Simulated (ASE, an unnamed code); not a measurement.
# Structural relaxation of fluorite-type ZrO2, displaced supercell (96 atoms)

How does fluorite-type ZrO2, displaced supercell (96 atoms) relax, and what do bonds, charges and levels look like afterwards?

Calculated with the unnamed code; Kohn-Sham DFT, PBE, PAW (set soft_2), plane waves.

## (1) Starting point

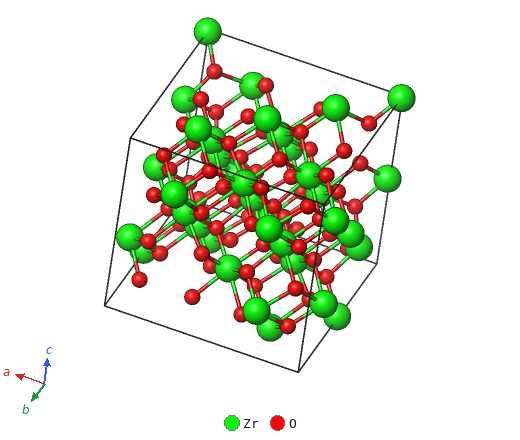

The cell as given, from a free direction (zirconium green, oxygen red). Some periodic images of atoms are drawn too.

The cell holds 96 atoms: 32 Zr and 64 O. Its edges and angles: a = 10.140 Å, b = 10.140 Å, c = 10.140 Å, α = 90.0°, β = 90.0°, γ = 90.0°. It derives from ZrO2 (fluorite-type), repeated 2×2×2. Fluorite-type ZrO2 (a = 5.07 Å), 2 x 2 x 2 conventional cells; every coordinate displaced by a Gaussian of 0.09 Å.

Before any run, some limits are plain. Sampling is at Γ alone, for a cell whose shortest periodic width is 10 Å.

## (2) Single point at the start

A single point comes first, to see the forces before anything moves.

File input.yaml:

```yaml
crystal:
  lattice:
    - [10.14, 0.0, 0.0]
    - [0.0, 10.14, 0.0]
    - [0.0, 0.0, 10.14]
  atoms:
    - { symbol: Zr, position: [0.00059, 0.01395, 0.99589] }
    - { symbol: O, position: [0.11737, 0.11526, 0.12058] }
    - { symbol: O, position: [0.37827, 0.36956, 0.36698] }
    - { symbol: Zr, position: [0.02686, 0.24258, 0.24635] }
    - { symbol: O, position: [0.13801, 0.37394, 0.36507] }
    - { symbol: O, position: [0.38019, 0.12337, 0.13419] }
    - { symbol: Zr, position: [0.25361, 0.99122, 0.26076] }
    - { symbol: O, position: [0.37991, 0.13854, 0.3686] }
    - { symbol: O, position: [0.12199, 0.38044, 0.11884] }
    - { symbol: Zr, position: [0.24379, 0.24771, 0.99158] }
    - { symbol: O, position: [0.38138, 0.36922, 0.13493] }
    - { symbol: O, position: [0.11426, 0.11781, 0.37172] }
    - { symbol: Zr, position: [0.00988, 0.00687, 0.5077] }
    - { symbol: O, position: [0.11869, 0.1268, 0.63302] }
    - { symbol: O, position: [0.36417, 0.35828, 0.87164] }
    - { symbol: Zr, position: [0.99058, 0.24106, 0.74115] }
    - { symbol: O, position: [0.13089, 0.37823, 0.86558] }
    - { symbol: O, position: [0.37884, 0.12023, 0.60801] }
    - { symbol: Zr, position: [0.25532, 0.98746, 0.74612] }
    - { symbol: O, position: [0.35047, 0.12629, 0.86297] }
    - { symbol: O, position: [0.1324, 0.37438, 0.61792] }
    - { symbol: Zr, position: [0.25582, 0.26288, 0.48474] }
    - { symbol: O, position: [0.36758, 0.38719, 0.62255] }
    - { symbol: O, position: [0.10909, 0.11573, 0.86756] }
    - { symbol: Zr, position: [0.00379, 0.49818, 0.00805] }
    - { symbol: O, position: [0.12349, 0.59089, 0.12067] }
    - { symbol: O, position: [0.36456, 0.87482, 0.37159] }
    - { symbol: Zr, position: [0.00305, 0.74683, 0.24302] }
    - { symbol: O, position: [0.11131, 0.88508, 0.38157] }
    - { symbol: O, position: [0.39165, 0.62494, 0.11681] }
    - { symbol: Zr, position: [0.25429, 0.50377, 0.24324] }
    - { symbol: O, position: [0.38208, 0.6157, 0.36259] }
    - { symbol: O, position: [0.12713, 0.86492, 0.13754] }
    - { symbol: Zr, position: [0.24326, 0.75695, 0.01293] }
    - { symbol: O, position: [0.35838, 0.87829, 0.12438] }
    - { symbol: O, position: [0.12355, 0.62185, 0.37736] }
    - { symbol: Zr, position: [0.99885, 0.50165, 0.50396] }
    - { symbol: O, position: [0.12674, 0.61266, 0.6132] }
    - { symbol: O, position: [0.35502, 0.88526, 0.88495] }
    - { symbol: Zr, position: [0.0056, 0.75927, 0.74474] }
    - { symbol: O, position: [0.11438, 0.88059, 0.86643] }
    - { symbol: O, position: [0.35676, 0.63302, 0.60922] }
    - { symbol: Zr, position: [0.24689, 0.49681, 0.75063] }
    - { symbol: O, position: [0.36731, 0.62195, 0.87814] }
    - { symbol: O, position: [0.12535, 0.88647, 0.62495] }
    - { symbol: Zr, position: [0.24889, 0.74137, 0.50254] }
    - { symbol: O, position: [0.38034, 0.86351, 0.64482] }
    - { symbol: O, position: [0.12362, 0.62636, 0.88316] }
    - { symbol: Zr, position: [0.52014, 0.00996, 0.01344] }
    - { symbol: O, position: [0.62416, 0.12731, 0.11566] }
    - { symbol: O, position: [0.86678, 0.37734, 0.38256] }
    - { symbol: Zr, position: [0.48624, 0.2426, 0.24611] }
    - { symbol: O, position: [0.62655, 0.3656, 0.36452] }
    - { symbol: O, position: [0.87972, 0.13398, 0.12344] }
    - { symbol: Zr, position: [0.74706, 0.00547, 0.24257] }
    - { symbol: O, position: [0.87029, 0.11768, 0.37112] }
    - { symbol: O, position: [0.62209, 0.37634, 0.13944] }
    - { symbol: Zr, position: [0.76059, 0.25013, 0.00501] }
    - { symbol: O, position: [0.88216, 0.3655, 0.12367] }
    - { symbol: O, position: [0.62143, 0.12918, 0.38478] }
    - { symbol: Zr, position: [0.51097, 0.00791, 0.49567] }
    - { symbol: O, position: [0.61701, 0.12663, 0.62592] }
    - { symbol: O, position: [0.87004, 0.38379, 0.88362] }
    - { symbol: Zr, position: [0.49785, 0.24885, 0.72954] }
    - { symbol: O, position: [0.62762, 0.37434, 0.87164] }
    - { symbol: O, position: [0.86953, 0.11041, 0.62934] }
    - { symbol: Zr, position: [0.74132, 0.99864, 0.76568] }
    - { symbol: O, position: [0.90138, 0.13235, 0.87361] }
    - { symbol: O, position: [0.63552, 0.37469, 0.6239] }
    - { symbol: Zr, position: [0.78413, 0.25749, 0.50004] }
    - { symbol: O, position: [0.87871, 0.36817, 0.61708] }
    - { symbol: O, position: [0.64152, 0.12313, 0.88719] }
    - { symbol: Zr, position: [0.49532, 0.49734, 0.98715] }
    - { symbol: O, position: [0.62669, 0.61068, 0.13334] }
    - { symbol: O, position: [0.86876, 0.88436, 0.36136] }
    - { symbol: Zr, position: [0.49924, 0.73622, 0.25057] }
    - { symbol: O, position: [0.60647, 0.85486, 0.3731] }
    - { symbol: O, position: [0.87752, 0.63522, 0.12516] }
    [... 12 atom lines left out ...]
    - { symbol: Zr, position: [0.7509, 0.48468, 0.75272] }
    - { symbol: O, position: [0.86143, 0.62467, 0.89247] }
    - { symbol: O, position: [0.63615, 0.86302, 0.60768] }
    - { symbol: Zr, position: [0.75098, 0.74208, 0.48945] }
    - { symbol: O, position: [0.88057, 0.86903, 0.62233] }
    - { symbol: O, position: [0.62333, 0.63253, 0.87765] }
kpoints:
  mp_grid: { grid: [1, 1, 1] }
hamiltonian:
  xc: pbe
scf:
  occupations: { method: fixed }
output:
  forces: true
  stress: true
  populations: true
  dos:
    method: { smearing: { sigma: 0.15 } }
    de: 0.1
    projected: { site_lists: { O: [O], Zr: [Zr] } }
  eigenvalues: true
```

Started as:

```
$ dft run input.yaml --threads 4 --pin off --max-ram 8192MiB --backend cpu --events-out ev --progress --plain --runs-dir out
```

Numbers of over 12 decimals in the logs are rounded to 6 here.

The program printed:

```text
Engine: dft, x86_64-unknown-linux-gnu
Pseudopotentials: kind: paw
Pseudopotential: Zr, paw, valence charge 12, recommended cutoff 420 eV (normal), Zr.paw
Pseudopotential: O, paw, valence charge 6, recommended cutoff 420 eV (normal), O.paw
Functional definition: PBE
  parameter kappa = 0.804
  parameter beta = 0.066725
  exchange = pbe_x(kappa = kappa, mu = beta*pi^2/3)
  correlation = pbe_c(beta = beta)
Crystal: 96 atoms, lattice volume = 1042.591 Å³
Basis set: ecut = 420 eV, 20341 PW (Γ), exchange–correlation on 144×144×144 points (8 copies of the dense FFT grid, shifted against one another)
Bands: 480, of which v1, the nominal top of the filled ones, is band 384 counted from 1 (383 counted from 0)
Symmetry: 1 space group operations
Space group: P1 (ITA 1), of the structure as read, at distance tolerance 1.0e-4 Å
k-points: 1
Non-local potential: Zr, projectors of the file, l = 0: 3, l = 1: 2, l = 2: 2, l = 3: 2
Non-local potential: O, projectors of the file, l = 0: 2, l = 1: 2, l = 2: 1
PAW form: soft (Blöchl's): semilocal exchange-correlation on the pseudo side does not see the compensation charge
PAW one-centre angular grid: Zr, 590 points (default); XC on 64 Gauss nodes
PAW one-centre angular grid: O, 110 points (default); XC on 64 Gauss nodes
Initial density: superposition of atomic densities (neutral atoms: chi_scale 0, normalization atom), corrected by the library's trained network
Initial wavefunctions: pseudopotential atomic-orbital guess
Functional: x = pbe(κ = 0.804, μ = 0.219515), c = pbe(β = 0.066725)
SCF iter   1: F=—  HF=-170342.911269 eV  |F-HF|=—  |Δ(HF+E_count)|=         —  Δρ=5.23e-3  dr2=3.19e-1  ethr=1.77e-3  ⟨swp⟩=5.0  Hψ=1584  notcnv=0  defer=92
preconditioner: auto → Resta (q_TF=auto, 2.593 Å⁻¹)  ε∞=4.3  [insulator: Δε(μ)=2.749 eV  Ē_g=16.709 eV  n_scr=304 (ndim 8)  ℏωp=30.5 eV  f_vac=0.021  ε∞_Penn≈4.3]
SCF iter   2: F=—  HF=-170342.852097 eV  |F-HF|=—  |Δ(HF+E_count)|=   5.92e-2  Δρ=2.26e-3  dr2=3.38e-2  ethr=4.15e-5  ⟨swp⟩=2.0  Hψ=764  notcnv=0  defer=94
SCF iter   3: F=—  HF=-170342.851127 eV  |F-HF|=—  |Δ(HF+E_count)|=   9.70e-4  Δρ=1.04e-3  dr2=8.53e-3  ethr=4.41e-6  ⟨swp⟩=2.0  Hψ=607  notcnv=0  defer=94
SCF iter   4: F=—  HF=-170342.852815 eV  |F-HF|=—  |Δ(HF+E_count)|=   1.69e-3  Δρ=5.03e-4  dr2=2.31e-3  ethr=1.11e-6  ⟨swp⟩=2.0  Hψ=587  notcnv=0  defer=94
SCF iter   5: F=—  HF=-170342.852986 eV  |F-HF|=—  |Δ(HF+E_count)|=   1.71e-4  Δρ=1.35e-4  dr2=1.95e-4  ethr=3.00e-7  ⟨swp⟩=2.0  Hψ=588  notcnv=0  defer=94
SCF iter   6: F=—  HF=-170342.853058 eV  |F-HF|=—  |Δ(HF+E_count)|=   7.15e-5  Δρ=3.82e-5  dr2=1.67e-5  ethr=2.54e-8  ⟨swp⟩=2.0  Hψ=604  notcnv=0  defer=92
SCF iter   7: F=—  HF=-170342.855722 eV  |F-HF|=—  |Δ(HF+E_count)|=   2.66e-3  Δρ=2.88e-5  dr2=7.64e-6  ethr=2.17e-9  ⟨swp⟩=2.0  Hψ=828  notcnv=0  defer=92
SCF iter   8: F=—  HF=-170342.855723 eV  |F-HF|=—  |Δ(HF+E_count)|=   4.62e-7  Δρ=6.34e-6  dr2=3.32e-7  ethr=9.95e-10  ⟨swp⟩=2.0  Hψ=646  notcnv=0  defer=92
SCF iter   9: F=-170342.855723 eV  HF=-170342.855723 eV  |F-HF|=4.86e-8  |Δ(HF+E_count)|=   5.51e-7  Δρ=3.32e-6  dr2=9.99e-8  ethr=1.30e-11  ⟨swp⟩=14.0  Hψ=2395  notcnv=0
SCF 1 converged in 9 iterations: F = -170342.855723 eV  dr2 = 9.99e-8
  greatest PAW one-centre occupation: 0.995 electrons in one spin orbital (limit 2), on the Zr atom at site 69 (counted from 0), in its partial waves of l = 0
SCF converged after 9 iterations
Free energy (F): -170342.855723 eV
Harris-Foulkes:  -170342.855723 eV  (|F-HF|=4.86e-8)
Internal energy: -170342.855723 eV  (E = F + TS)
E sigma→0 (E₀):  -170342.855723 eV
Fermi energy:    12.851485 eV
--- Per-component energies (eV) ---
  E_band       = -1801.753099
  E_kinetic    = 22136.489992
  E_local      = -37204.860003  (includes V_loc(G=0)·N_el)
  E_nonlocal   = 5493.665190
  E_hartree    = 12438.812808
  E_xc         = -10011.537689
  E_vxc        = -12289.764594  (∫ρ·V_xc dr)
  E_paw        = -104617.913046  (= ΣΔE_a)
  E_vpaw       = -4815.065240  (= ΣTr[D̂ρ^β])
  E_aug_tail   = 0.160137  (compensation charges beyond the density's cutoff)
  E_ewald      = -58577.673112
  E_smearing   = -0.000000  (= −TS)
  E_closure    = -0.000000  (closes the sum)
  Σ components = -170342.855723   (vs F -170342.855723, Δ=0.00e0)
--- Forces (eV/Å), atoms counted from 1 ---
  atom   1  Zr    -0.41500874    -2.80286447     0.61034701
  atom   2  O      2.04483856     0.76785492     0.37079379
  atom   3  O     -0.12813533     1.19044777     1.86635447
  atom   4  Zr    -3.47488058     1.26736122    -0.64433434
  atom   5  O     -0.93391936    -0.41608645    -0.47052031
  atom   6  O     -1.42876186    -1.19545689    -2.38410735
  atom   7  Zr    -0.15449535    -0.34712123    -0.52255568
  atom   8  O     -2.40307387    -2.89324650     1.52952670
  atom   9  O      1.45284817    -3.93727149     0.35800404
  atom  10  Zr     0.24336364    -0.58662559    -0.83137027
  atom  11  O     -2.15633969     1.27910658    -2.62213701
  atom  12  O      2.19935584     1.69110572     0.55228585
  atom  13  Zr    -2.21129338    -1.61441338    -0.51179455
  atom  14  O      0.48786332     0.56605738    -1.41291515
[...]
atom  95  O      0.47610045    -0.52239976    -0.31218763
  atom  96  O     -1.43273996    -1.58996377    -0.98270463
  max |Σ_I F_I| component: 7.66e-5 eV/Å
--- Stress (GPa, compression-positive) ---
       15.920702       0.960017       1.704739
        0.960017      15.478086      -0.617765
        1.704739      -0.617765      15.799806
  P = ⅓ Tr σ = 15.7329 GPa (157.329 kbar)
--- Band table (eV) ---
  k-point 0: bands = ["-36.3087", "-36.2938", "-36.0255", "-35.9505", [... 464 levels ...], "18.7887", "18.8301", "18.8496", "18.8842", "18.9535", "18.9794", "18.9979", "19.0156", "19.0872", "19.0929", "19.1163", "19.1524"]
--- Löwdin populations: 96 sites ---
  site symbol       q [e]
     0     Zr     10.5739
     1      O      6.6438
     2      O      6.6346
[...]
95      O      6.6590
  spilling = 0.004426 (of n_electrons = 768.000000)
```

The job ended after 6.3 s (4 threads of AMD EPYC 9R45, shared host; peak memory 1.7 GiB).

Read from the output:

```yaml
free_energy: -170342.8557 eV
free_energy_per_atom: -1774.4047 eV/atom
scf_cycles: 9
pressure: 15.73 GPa
r_m_s_force_component: 1.629 eV/Å
longest_force: 7.573 eV/Å
fermi_energy: 12.85 eV
spacing_of_highest_filled_and_lowest_empty_level: 2.63 eV
spilling_of_the_projection: 0.004426
```

The r.m.s. force component of 1.6 eV/Å and the pressure of 16 GPa set the starting point.

Length of the force by element:

```
element  coordination  atoms  mean length of the force (eV/Å)  spread  least  most
      O           all     64                             2.43    1.15  0.773  6.19
     Zr           all     32                             2.77    1.34  0.646  7.57
```

## (3) Relaxation

With the cell held, the atoms are moved downhill towards a nearby minimum.

input.yaml, the sections that differ from step 2:

```yaml
output:
  forces: true
relax:
  f_tol: 0.05
  max_steps: 200
# crystal, kpoints, hamiltonian, scf: as in step 2
```

The program printed:

```text
[...]
Crystal: 96 atoms, lattice volume = 1042.591 Å³
Basis set: ecut = 420 eV, 20341 PW (Γ), exchange–correlation on 144×144×144 points (8 copies of the dense FFT grid, shifted against one another)
Bands: 480, of which v1, the nominal top of the filled ones, is band 384 counted from 1 (383 counted from 0)
Symmetry: 1 space group operations
[...]
k-points: 1
[...]
SCF iter   1: F=—  HF=-170342.915134 eV  |F-HF|=—  |Δ(HF+E_count)|=         —  Δρ=5.23e-3  dr2=3.19e-1  ethr=1.77e-3  ⟨swp⟩=4.0  Hψ=1461  notcnv=0  defer=93
[...]
SCF iter   6: F=-170342.855718 eV  HF=-170342.855708 eV  |F-HF|=9.87e-6  |Δ(HF+E_count)|=   6.69e-5  Δρ=3.87e-5  dr2=1.68e-5  ethr=8.14e-9  ⟨swp⟩=2.0  Hψ=1472  notcnv=0
SCF 1 converged in 6 iterations: F = -170342.855718 eV  dr2 = 1.68e-5
[...]
relax step   1: F+E_penalty+E_count = -170342.85571810 eV  Δ(F+E_penalty+E_count) = +0.000e0 eV  max|allowed force component| = 5.672e0 eV/Å  Δτ_max = 0.0000 Å  (6 SCF iters, dr2 threshold 6.25e-5 eV, accepted)
[...]
relax step   2: F+E_penalty+E_count = -170356.04963060 eV  Δ(F+E_penalty+E_count) = -1.319e1 eV  max|allowed force component| = 1.663e0 eV/Å  Δτ_max = 0.1948 Å  (7 SCF iters, dr2 threshold 1.00e-4 eV, accepted)
[...]
relax step   3: F+E_penalty+E_count = -170360.27457337 eV  Δ(F+E_penalty+E_count) = -4.225e0 eV  max|allowed force component| = 3.843e-1 eV/Å  Δτ_max = 0.2000 Å  (7 SCF iters, dr2 threshold 1.00e-4 eV, accepted)
relax step   4: F+E_penalty+E_count = -170361.63865139 eV  Δ(F+E_penalty+E_count) = -1.364e0 eV  max|allowed force component| = 1.628e-1 eV/Å  Δτ_max = 0.2000 Å  (8 SCF iters, dr2 threshold 9.23e-6 eV, accepted)
relax step   5: F+E_penalty+E_count = -170361.98006292 eV  Δ(F+E_penalty+E_count) = -3.414e-1 eV  max|allowed force component| = 1.831e-2 eV/Å  Δτ_max = 0.1794 Å  (10 SCF iters, accepted)
relax step   6: F+E_penalty+E_count = -170361.64643046 eV  Δ(F+E_penalty+E_count) = +3.336e-1 eV  max|allowed force component| = 4.492e-1 eV/Å  Δτ_max = 0.0954 Å  (9 SCF iters, rejected (line search))
[...]
relax step   7: F+E_penalty+E_count = -170361.98867564 eV  Δ(F+E_penalty+E_count) = -8.613e-3 eV  max|allowed force component| = 4.901e-2 eV/Å  Δτ_max = 0.0190 Å  (9 SCF iters, accepted)
SCF converged after 9 iterations
Free energy (F): -170361.988676 eV
[...]
Internal energy: -170361.988676 eV  (E = F + TS)
E sigma→0 (E₀):  -170361.988676 eV
Fermi energy:    11.880179 eV
[...]
--- Forces (eV/Å), atoms counted from 1 ---
  atom   1  Zr     0.00039992     0.00181827     0.00753488
  atom   2  O     -0.01049870    -0.00963896    -0.01225554
  atom   3  O      0.02237759     0.02612414    -0.00393236
  atom   4  Zr    -0.00214111     0.00223033     0.00257080
  atom   5  O     -0.00966666     0.00624574    -0.00421718
  atom   6  O      0.03009547    -0.03591984    -0.00089931
  atom   7  Zr     0.00823336    -0.00614789     0.00511918
  atom   8  O      0.00293740    -0.01656683     0.00820551
  atom   9  O     -0.02753514     0.02547736     0.00275022
  atom  10  Zr    -0.00246477     0.01183411    -0.01111953
  atom  11  O     -0.00030601     0.00816027    -0.00626824
  atom  12  O     -0.04250283    -0.04900826     0.00454647
  atom  13  Zr     0.00084440    -0.00589404    -0.02015694
  atom  14  O      0.00277738    -0.02746648    -0.00038793
[...]
atom  95  O     -0.00396683     0.03569438     0.01685289
  atom  96  O     -0.02532413    -0.02826701    -0.00108857
  max |Σ_I F_I| component: 1.86e-4 eV/Å
--- Relaxed structure (7 steps of the walk, 6 accepted, 0 SCFs on fresh bases) ---
  F+E_penalty+E_count = -170361.98867564 eV   max|allowed force component| = 4.901e-2 eV/Å
  atoms:
    - { symbol: Zr, position: [7.253123336197231e-5, -0.00191693, 0.998348] }
    - { symbol: O, position: [0.123563, 0.121920, 0.145924] }
    - { symbol: O, position: [0.374050, 0.372651, 0.395923] }
    - { symbol: Zr, position: [3.2016515826714906e-5, 0.248090, 0.248429] }
[...]
- { symbol: O, position: [0.626372, 0.623324, 0.895778] }
```

Run time: 25 s. Hardware: 4 threads; peak memory 1.6 GiB; 92 s of CPU time.

Relaxation path:

```
step  energy less that of the first step (eV)  largest force component (eV/Å)
   1                                   0.0000                          5.6722
   2                                 -13.1939                          1.6626
   3                                 -17.4189                          0.3843
   4                                 -18.7829                          0.1628
   5                                 -19.1243                          0.0183
   6                                 -18.7907                          0.4492
   7                                 -19.1330                          0.0490
```

Relaxation step 6 was tried and not accepted.

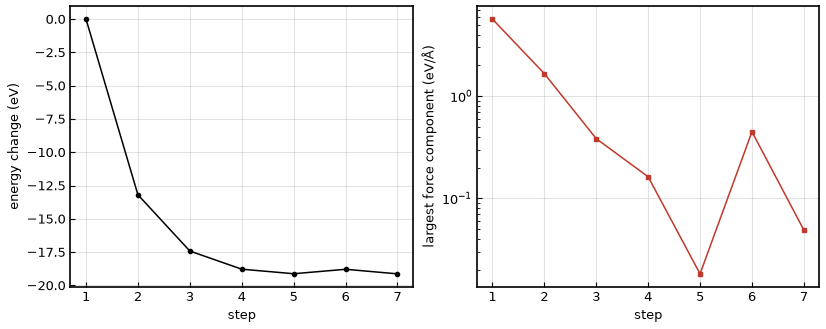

Energy and largest force along the relaxation.

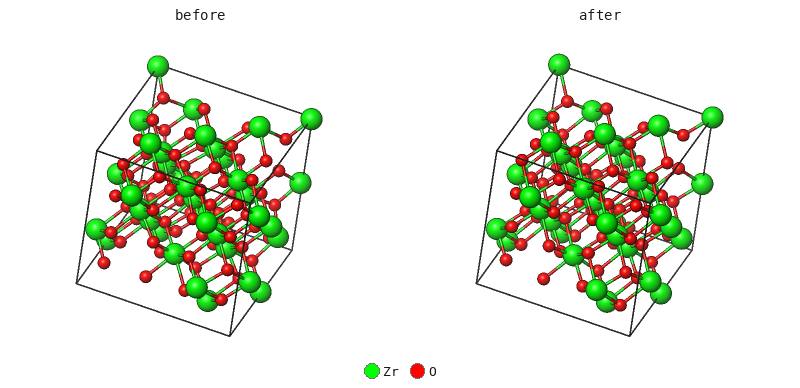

The structure before and after the relaxation, drawn at the same scale.

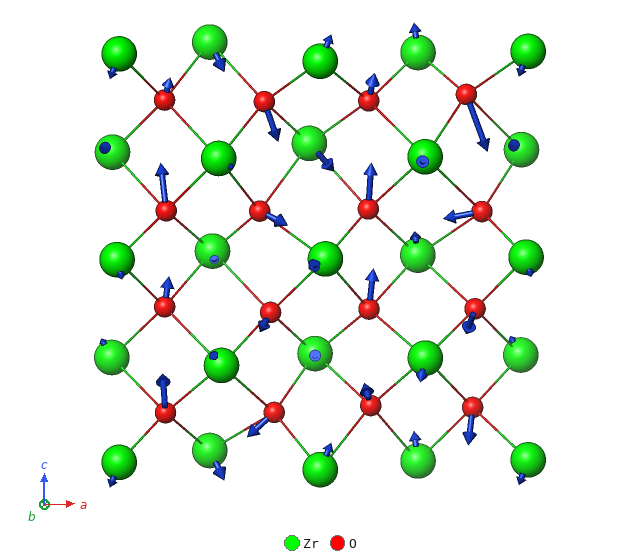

Displacements in the relaxation, exaggerated; the longest in the cell stands for 0.45 Å. Drawn is a slice 4 Å thick, seen along the normal of the ac plane.

The atoms that moved most (Å):

```
atom      dx      dy      dz  length
 O92   0.154  -0.025  -0.421   0.449
 O26   0.001   0.314   0.256   0.405
 O57   0.041  -0.037  -0.390   0.394
 O33  -0.009   0.076  -0.371   0.379
 O75   0.051  -0.120   0.348   0.371
Zr70  -0.345  -0.096  -0.017   0.359
 O68  -0.250  -0.103  -0.229   0.354
 O29   0.124  -0.110  -0.311   0.353
```

The relaxation changed the energy by -199 meV/atom, and atoms moved by 0.24 Å r.m.s., 0.45 Å at most.

(Part 1 of 2 ends here.)

[Logs are printed without paths, hosts, clocks, repeated set-up lines and the standing remarks that a program may print on its own settings, such as how far it seeks lower states.]

[Hosts, paths, dates, database ids (printed as entryN), source tags and the programs' standing remarks are cut or masked in the printed files.]
